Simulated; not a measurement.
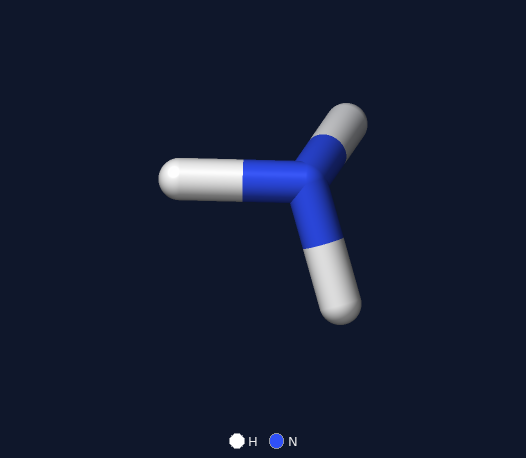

The geometry was computed by an optimisation with PBE0-D4/def2-TZVP. Properties computed with RKS PBE0-D4/def2-TZVP.

What does the calculation give?

The species is NH3.
- dipole moment: 1.69 D
- harmonic zero-point energy: 90.5 kJ/mol

Cost: the PBE0-D4/def2-TZVP vibrational analysis behind this (4 atoms in its input) took 1.8 s of wall time on 8 threads of Arm Neoverse V1. The host was shared with other jobs. The program was a development build.
